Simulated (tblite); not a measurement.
# CH4O4 (SMILES OC(O)(O)O) at GFN2-xTB

What is the electronic atomisation energy of CH4O4 at GFN2-xTB? 

The results are computed with tblite 0.8.0.

14 further runs of the same task are left out: 14 set aside as unsound or not needed.

## 1. Starting point

CH4O4: 9 atoms, total charge 0, spin state singlet. SMILES: `OC(O)(O)O`. The shape was relaxed beforehand at GFN2-xTB. This is one conformer, not always the lowest.

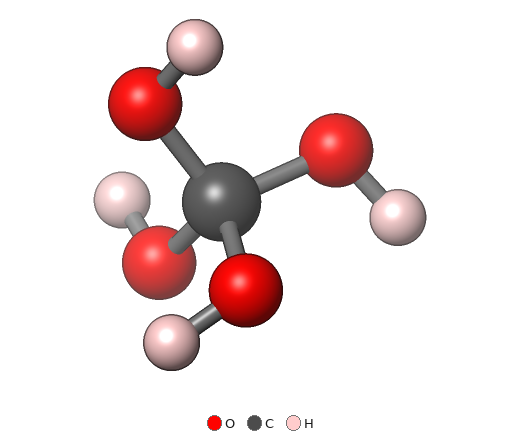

The structure, seen from a chosen angle (oxygen red, carbon dark grey, hydrogen pink).

## 2. Vibrational wavenumbers at GFN2-xTB

Input file molecule.xyz:

```xyz
9

O     -0.968228    -0.521542    -0.831956
C     -0.000178     0.000050    -0.000265
O      0.677629     1.058495    -0.567033
O      0.915643    -0.997328     0.259443
O     -0.625749     0.460594     1.138820
H     -1.728400     0.071063    -0.840157
H      1.301903     0.719734    -1.218661
H      0.444093    -1.819397     0.435350
H     -0.016714     1.028342     1.624448
```

Input file calc.py:

```python
import json
import numpy as np
from tblite.interface import Calculator
from tblite.interface import symbols_to_numbers
from ase.data import atomic_masses

symbols = list(map(str, np.loadtxt("molecule.xyz", skiprows=2, usecols=0, dtype=str, ndmin=1)))
numbers = np.array(symbols_to_numbers(symbols))
positions = np.loadtxt("molecule.xyz", skiprows=2, usecols=(1, 2, 3), ndmin=2) / 0.5291772

calc = Calculator("GFN2-xTB", numbers, positions, charge=0, uhf=0)
calc.set("verbosity", 0)
calc.set("accuracy", 0.01)
result = calc.singlepoint()
h = 0.005  # bohr
n = positions.size
H, D = np.zeros((n, n)), np.zeros((n, 3))
for a in range(n):
    g, d = [], []
    for sign in (1, -1):
        x = positions.ravel().copy()
        x[a] += sign * h
        calc.update(x.reshape(-1, 3))
        y = calc.singlepoint()
        g.append(y.get('gradient').ravel())
        d.append(y.get('dipole'))
    H[a], D[a] = (g[0] - g[1]) / (2 * h), (d[0] - d[1]) / (2 * h)
mass = np.repeat(atomic_masses[numbers], 3)
H = (H + H.T) / 2 / np.sqrt(np.outer(mass, mass))
# project out translations and rotations
com = positions - atomic_masses[numbers] @ positions / atomic_masses[numbers].sum()
T = [np.tile(v, len(numbers)) for v in np.eye(3)] + [np.cross(com, v).ravel() for v in np.eye(3)]
U, sv, _ = np.linalg.svd((np.array(T) * np.sqrt(mass)).T)
Q = U[:, (sv > 1e-3 * sv.max()).sum():]
w, V = np.linalg.eigh(Q.T @ H @ Q)
freq = np.sign(w) * np.sqrt(np.abs(w)) * 5140.487
inten = (((Q @ V).T / np.sqrt(mass)) @ D) ** 2
inten = inten.sum(axis=1) * 974.88
print(f"E = {result.get('energy'):.8f} Eh, max gradient {np.abs(result.get('gradient')).max():.2e} Eh/bohr")
print("mode   frequency/cm^-1   IR/(km/mol)")
for i, (v, s) in enumerate(zip(freq, inten), 1):
    print(f"{i:4d} {v:14.2f} {s:14.3f}")
zpe = freq[freq > 0].sum() / 2 / 219474.63
print(f"imaginary modes: {(freq < -10).sum()}, zero-point energy {zpe:.6f} Eh = {zpe * 27.211386:.4f} eV")
out = {k: np.asarray(result.get(k)).tolist() for k in ("energy", "gradient", "charges", "dipole", "orbital-energies", "orbital-occupations")}
out.update(symbols=symbols, positions=(positions * 0.529177210903).tolist(), frequencies=freq.tolist(), intensities=inten.tolist(), zpe=zpe)
json.dump(out, open("results.json", "w"))
```

Command:

```sh
$ python calc.py
```

What it wrote:

```text
E = -20.46724424 Eh, max gradient 2.01e-05 Eh/bohr
mode   frequency/cm^-1   IR/(km/mol)
   1         238.23        110.280
   2         238.56        110.654
   3         286.37          0.127
   4         292.77        340.210
   5         424.21          0.000
   6         443.36         46.887
   7         541.83         35.962
   8         541.89         35.966
   9         589.10        126.596
  10         880.72          0.000
  11        1007.27        119.151
  12        1007.36        119.182
  13        1122.37        502.163
  14        1135.41          0.013
  15        1192.05          5.633
  16        1293.66        534.721
  17        1293.78        534.584
  18        3545.20          0.002
  19        3548.84         69.299
  20        3548.88         69.190
  21        3552.79         16.256
imaginary modes: 0, zero-point energy 0.060883 Eh = 1.6567 eV
```

Run time: 1.4 s. Hardware: 1 thread of Intel Xeon at 2.50GHz (Skylake/Cascade Lake), shared host.

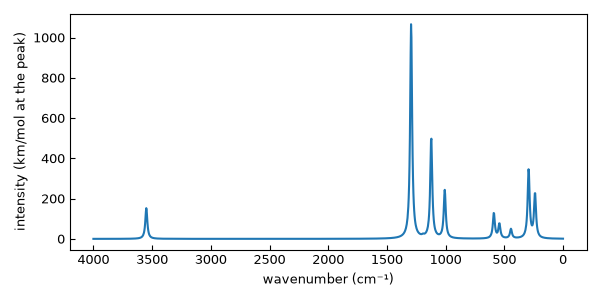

Harmonic infrared spectrum, unscaled, lines broadened by 10 cm⁻¹.

## 3. The C atom: a single-point energy at GFN2-xTB

Input file input.xyz:

```xyz
1

C      0.000000     0.000000     0.000000
```

Input file run.py:

```python
import json
import numpy as np
from tblite.interface import Calculator
from tblite.interface import symbols_to_numbers

symbols = list(map(str, np.loadtxt("input.xyz", skiprows=2, usecols=0, dtype=str, ndmin=1)))
numbers = np.array(symbols_to_numbers(symbols))
positions = np.loadtxt("input.xyz", skiprows=2, usecols=(1, 2, 3), ndmin=2) / 0.5291772

tb = Calculator("GFN2-xTB", numbers, positions, charge=0, uhf=2)
tb.set("accuracy", 0.1)
tb.add("spin-polarization", 1.0)
result = tb.singlepoint()

print(f"total energy: {result.get('energy') * 627.5095:.8f} kcal/mol")
eps = np.atleast_2d(result.get("orbital-energies")) * 27.211386
occ = np.atleast_2d(result.get("orbital-occupations"))
filled = occ.sum(axis=0) if eps.shape[0] == 1 else occ[0]
homo = np.nonzero(filled > 0.5)[0].max()
print("  MO   occupation   energy/eV")
for i in range(max(0, homo - 4), min(eps.shape[1], homo + 5)):
    print(f"{i + 1:4d} {filled[i]:10.4f} {eps[0, i]:12.4f}")
mu = result.get("dipole") * 2.541746
print(f"dipole: {np.linalg.norm(mu):.4f} D, components " + " ".join(f"{c:.4f}" for c in mu))
q = result.get("charges")
print("Charges:", " ".join(f"{s}{i + 1}={c:+.4f}" for i, (s, c) in enumerate(zip(symbols, q))))
out = {k: np.asarray(result.get(k)).tolist() for k in ("energy", "gradient", "charges", "dipole", "orbital-energies", "orbital-occupations")}
out.update(symbols=symbols, positions=(positions * 0.529177210903).tolist())
json.dump(out, open("results.json", "w"))
```

Run the same way, it converges to -1.83865 Eh (log not shown).

## 4. The H atom: the energy at GFN2-xTB

Input file run.py:

```python
# GFN2-xTB single point with ASE
import json
import numpy as np
from ase import Atom, Atoms
from tblite.ase import TBLite
from ase.units import kcal, mol as mol_
from ase.units import Debye

molecule = Atoms([
    Atom("H", (0.000000, 0.000000, 0.000000)),
])
start = molecule.get_positions()

molecule.calc = TBLite(
    method="GFN2-xTB",
    charge=0,
    multiplicity=2,
    accuracy=0.1,
    spin_polarization=1.0,
    verbosity=0,
)
print(f"Potential energy: {molecule.get_potential_energy() / (kcal / mol_):.6f} kcal/mol")
print(f"Dipole: {np.linalg.norm(molecule.get_dipole_moment()) / Debye:.4f} D")
for a, q in zip(molecule, molecule.get_charges()):
    print(f"{a.symbol}{a.index + 1} {q:+.4f}")
json.dump(dict(energy=molecule.get_potential_energy(), forces=molecule.get_forces().tolist(), dipole=molecule.get_dipole_moment().tolist(), charges=molecule.get_charges().tolist(),
               symbols=molecule.get_chemical_symbols(), start=start.tolist(), final=molecule.positions.tolist()), open("results.json", "w"))
```

Run the same way, it converges to -0.42930 Eh (log not shown).

## 5. The O atom: a single-point energy at GFN2-xTB

Input file xtb_job.py:

```python
import json
import numpy as np
from tblite.interface import Calculator

symbols = ["O"]
numbers = np.array([8])
positions = np.array([  # bohr
    [0.000000, 0.000000, 0.000000],
])

calc = Calculator("GFN2-xTB", numbers, positions, charge=0, uhf=2)
calc.set("accuracy", 0.1)
calc.add("spin-polarization", 1.0)
res = calc.singlepoint()

print(f"Total energy: {res.get('energy'):.8f} Eh")
eps = np.atleast_2d(res.get("orbital-energies")) * 27.211386
occ = np.atleast_2d(res.get("orbital-occupations"))
filled = occ.sum(axis=0) if eps.shape[0] == 1 else occ[0]
homo = np.nonzero(filled > 0.5)[0].max()
print(f"HOMO {eps[0, homo]:.4f} eV")
if homo + 1 < eps.shape[1]:
    print(f"LUMO {eps[0, homo + 1]:.4f} eV, gap {eps[0, homo + 1] - eps[0, homo]:.4f} eV")
mu = res.get("dipole") * 2.541746
print(f"Dipole moment: {np.linalg.norm(mu):.4f} D, components " + " ".join(f"{c:.4f}" for c in mu))
q = res.get("charges")
print("Charges:", " ".join(f"{s}{i + 1}={c:+.4f}" for i, (s, c) in enumerate(zip(symbols, q))))
out = {k: np.asarray(res.get(k)).tolist() for k in ("energy", "gradient", "charges", "dipole", "orbital-energies", "orbital-occupations")}
out.update(symbols=symbols, positions=(positions * 0.529177210903).tolist())
json.dump(out, open("results.json", "w"))
```

Command:

```sh
$ python xtb_job.py
```

What it wrote:

```text
------------------------------------------------------------
  cycle        total energy    energy error   density error
------------------------------------------------------------
      1     -3.823306950368  -3.8233070E+00   4.2640143E-01
      2     -3.823306950368   0.0000000E+00   2.5584086E-01
      3     -3.823306950368   0.0000000E+00   1.5348917E-05
      4     -3.823306950368   0.0000000E+00   4.7766129E-14
------------------------------------------------------------

 total:                                   0.011 sec
Total energy: -3.82330695 Eh
HOMO -17.0188 eV
Dipole moment: 0.0000 D, components 0.0000 0.0000 0.0000
Charges: O1=+0.0000
```

It took 0.7 s on 1 thread of Intel Xeon at 2.50GHz (Skylake/Cascade Lake), shared host.

## 6. What came out

Level: GFN2-xTB.

| quantity | value |
| --- | --- |
| molecule: total energy | -20.46724 Eh |
| molecule: dipole moment | 0.00 D |
| molecule: HOMO energy | -12.71 eV |
| molecule: LUMO energy | 1.36 eV |
| molecule: HOMO–LUMO gap | 14.07 eV |
| molecule: largest force on an atom | 0.001 eV/Å |
| molecule: lowest harmonic wavenumber | 238 cm⁻¹ |
| molecule: highest harmonic wavenumber | 3553 cm⁻¹ |
| molecule: zero-point energy | 159.8 kJ/mol |
| C atom: total energy | -1.83865 Eh |
| C atom: dipole moment | 0.00 D |
| C atom: HOMO energy (as the program lists it) | -14.11 eV |
| C atom: largest force on an atom | 0.000 eV/Å |
| H atom: total energy | -0.42930 Eh |
| H atom: dipole moment | 0.00 D |
| H atom: largest force on an atom | 0.000 eV/Å |
| O atom: total energy | -3.82331 Eh |
| O atom: dipole moment | 0.00 D |
| O atom: HOMO energy (as the program lists it) | -17.02 eV |
| O atom: largest force on an atom | 0.000 eV/Å |
| electronic atomisation energy | 44.033 eV |

What this shows: Taking the molecule apart into free atoms costs 44.03 eV (4249 kJ/mol), before zero-point energy and without spin-orbit coupling. Tight-binding and semi-empirical models aren't fitted to free atoms, so this value can be far from the true one. All 21 modes (molecule) are real, so the shape is a minimum at this level.
